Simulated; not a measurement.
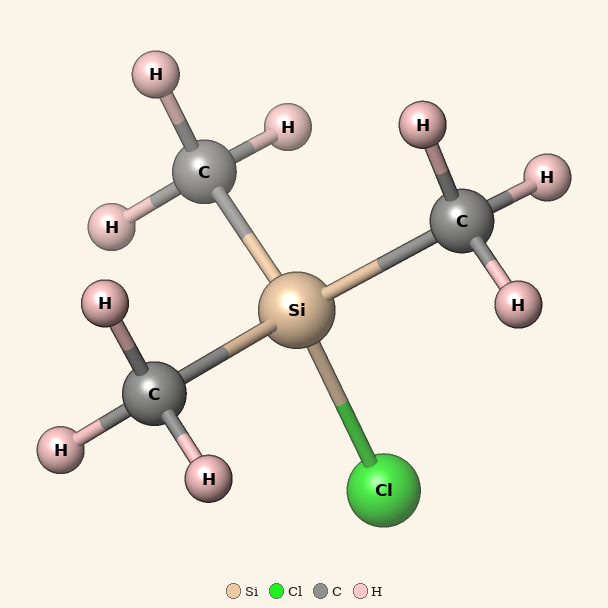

Depth is shown by fading: the farther an atom, the more it takes the colour of the background. The computed structure is the end point of a PBE0-D4/def2-TZVP optimisation.

Q: List the symmetry elements and name the point group.

A: It has 1 C3 axis and 3 mirror planes, so the point group is C3v. The group has 6 operations. The geometry is achiral, and symmetry allows a dipole moment.

Cost: the PBE0-D4/def2-TZVP relaxation behind this (14 atoms in its input) needed 3.6 s (wall time) on one NVIDIA H100 GPU, with 11 threads of AMD EPYC 7R13. The host was shared, and the program was a development build.
